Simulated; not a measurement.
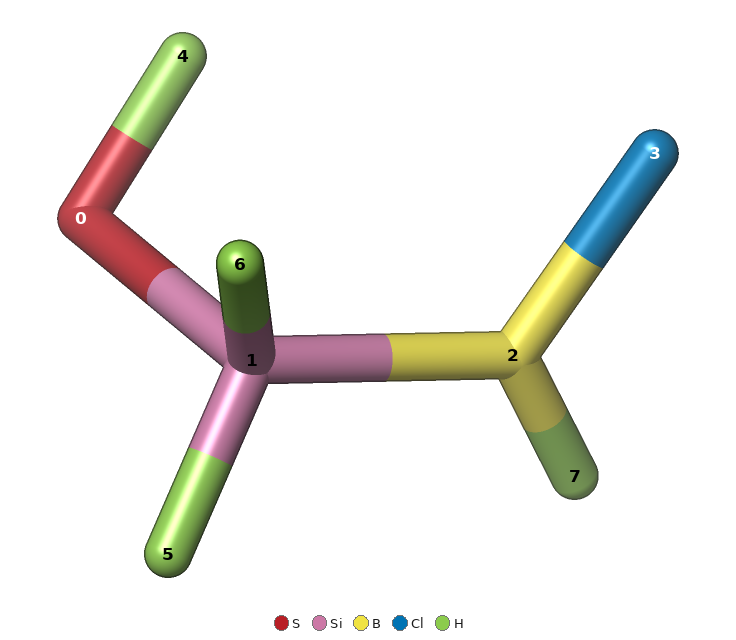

Starting geometry of the run. Atoms are numbered from 0, in the order of the input.

The calculation was set up as follows.

```yaml
crystal:
  periodic: [false, false, false]
  atoms:
    - {symbol: S, position_ang: [-1.460757, 1.470682, 0.002130]}
    - {symbol: Si, position_ang: [0.494356, 0.643669, 0.358373]}
    - {symbol: B, position_ang: [0.187747, -1.326284, 0.121536]}
    - {symbol: Cl, position_ang: [0.243380, -2.004320, -1.483032]}
    - {symbol: H, position_ang: [-1.556511, 0.970120, -1.241846]}
    - {symbol: H, position_ang: [0.809579, 1.041122, 1.753907]}
    - {symbol: H, position_ang: [1.509095, 1.213969, -0.567233]}
    - {symbol: H, position_ang: [-0.134690, -2.065958, 1.000263]}
basis:
  gaussian: {orbitals: def2-SVP}
hamiltonian: {xc: {name: BLYP}}
md: {timestep: 1 fs, n_steps: 50, ensemble: nvt_langevin, temperature: 300, initial_velocities: maxwell_boltzmann, friction: 0.01, seed: 889}
```

It was started with:

```sh
dft run in.yaml --threads 2 --pin off --events-out ev --progress --plain --max-ram 4352MiB
```

What the program printed (its end):

```
mean field -31966.72044325 eV, -1174.7553084682 hartree, gradient 7.8e-6 eV, S^2 0.000000; 1 other end points of the search recorded, 0 dependent functions left out
the calculation of the forces begins
reference -31966.72077559 eV, -1174.7553206813 hartree; 28, 28 occupied and 60, 60 virtual orbitals, 982 factors
md step    50: t =    50.00 fs  T =   248.9 K  F+E_penalty+E_count = -31966.72044325 eV  E_kin = 0.257403 eV  (27 SCF iters)
Total energy: -31966.72077559 eV, -1174.7553206813 hartree
Atom 0 at    -1.444483     1.692416    -0.002419 Å, force     0.303032    -0.329990    -0.184757 eV/Å
Atom 1 at     0.525217     0.693084     0.196279 Å, force    -0.734242    -0.079485     1.432455 eV/Å
Atom 2 at     0.205941    -1.314183     0.197949 Å, force     0.282430     0.656658     0.228945 eV/Å
Atom 3 at     0.234800    -2.055804    -1.378153 Å, force    -0.132534    -0.543396    -0.494548 eV/Å
Atom 4 at    -1.643487     1.015853    -1.172772 Å, force    -0.225946     0.125908    -0.035419 eV/Å
Atom 5 at     1.011246     1.181602     1.540313 Å, force     0.010056    -0.000824    -0.131473 eV/Å
Atom 6 at     1.462235     1.121240    -0.818404 Å, force     0.636894     0.308782    -0.812364 eV/Å
Atom 7 at     0.048238    -1.989705     1.184288 Å, force    -0.139690    -0.137652    -0.002838 eV/Å
Dipole moment:     0.100482    -0.190683    -0.131226 e Å
```

Self-consistency was reached.

The run behind this (8 atoms in its input) needed 47 s of wall time on 2 threads of AMD EPYC 9R14. The host was shared with other jobs. The program was a development build.
